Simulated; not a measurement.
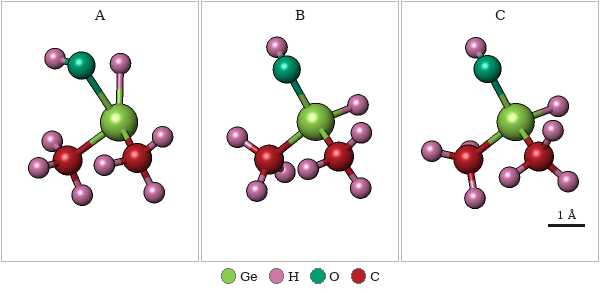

3 geometries from a converged minimum-energy path of C$_{2}$H$_{8}$GeO, shuffled. A ball-and-stick model, seen from a free direction.

All numbers below come from RKS PBE/def2-SVP. Run with 5 movable images; climbing image; force threshold 0.05 eV/Å; iteration limit 60; starting path through a guess of the saddle point.

**Which frame is the top of the path?**

A. In order along the path, whose images run from 0 to 6: B (image 1, +2.8 kJ/mol), C (image 2, +2.6 kJ/mol), A (image 4, +213.8 kJ/mol). A hydrogen atom shifts from one atom to another. Breaking: Ge–H (1.56 → 2.69 Å). Forming: H–O (2.76 → 0.98 Å).

Of two timed runs behind this, the shorter took 34 s of wall time and the longer 61 s, on 4 threads of Intel Xeon Platinum 8488C (Sapphire Rapids). The hosts were shared, so the times are rough. The program was a development build.
